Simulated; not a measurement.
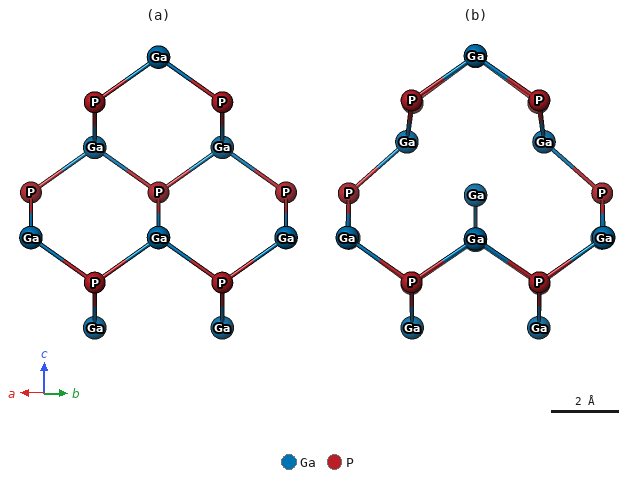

Left: perfect GaP. Right: the same region with one point defect, after relaxing the atoms in a supercell of 64 sites. A ball-and-stick model of the atoms within 4.6 Å of one point, in a slice 4.2 Å thick across the line of sight, seen along [110].

Computed with DFT, PBEsol, PAW, plane waves. (plane-wave cutoff 420 eV; k-point mesh 1 × 1 × 1; mesh shifted by (0.25, 0.25, 0.25); no spin polarisation) Fermi-Dirac smearing of 0.01 eV. A uniform background neutralises the charged cell. The axes drawn are those of the host's conventional cell.

> What kind of defect was made?

A phosphorus atom is replaced by gallium.

The charge state of the cell is +2.

> What does the relaxation do around it?

In the host the P atom has 4 Ga at 2.35 Å; the Ga atom ends with 4 Ga at 2.35 to 2.64 Å. Of the host's atoms, a gallium atom moves furthest from its site, by 0.24 Å. The Ga atom itself moves 0.15 Å from where it was put.

Limits of the set-up: the cell is charged, on a uniform background, and energies carry no finite-size correction.

The PBEsol relaxation behind this (64 atoms in its input) took 6.8 s of wall time on one NVIDIA GB300 GPU, with 8 threads of Arm Neoverse V2. Command: `dft run in.yaml --threads 8 --pin off --max-ram 118750MiB --runs-dir r --events-out ev --progress --plain --backend cuda --devices 0,`. The machine was shared, so the time is rough. The program was a development build.
